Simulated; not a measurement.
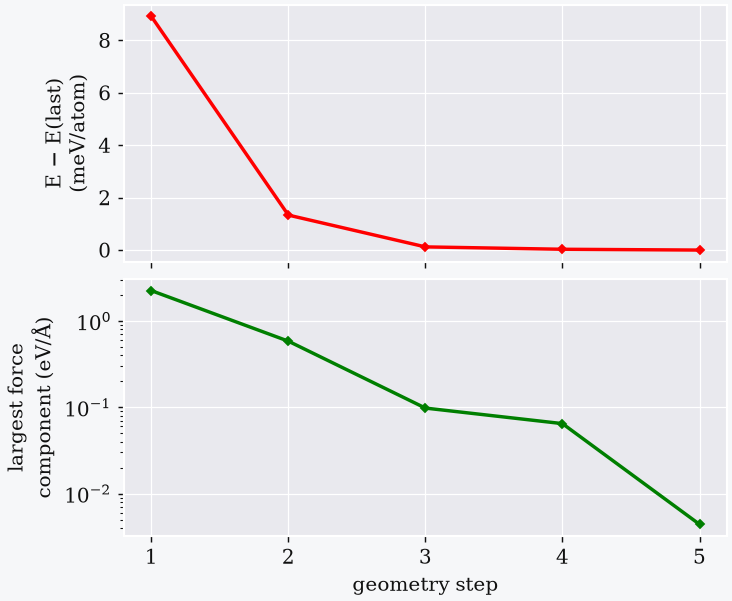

History of a geometry optimisation. Only the atoms move.

System: FeC5O5 (11 atoms in the cell).
Method: DFT PBE+D3(BJ), scalar-relativistic, plane waves, PAW; cutoff 420 eV, 1×1×1 k-mesh, Gaussian smearing of 0.005 eV.

How did the optimisation end?

Answer. The optimisation met its thresholds at geometry 5, counting the start as the first. The energy fell by about 8.9 meV/atom from the first step to the last. The largest force component goes from about 2.3 eV/Å at the start to 4 × 10⁻³ eV/Å at the end.

The PBE+D3(BJ) relaxation behind this (11 atoms in its input) took 37 s on 4 threads of Arm Neoverse V1. The host was shared, so the time is rough. The program was a development build.
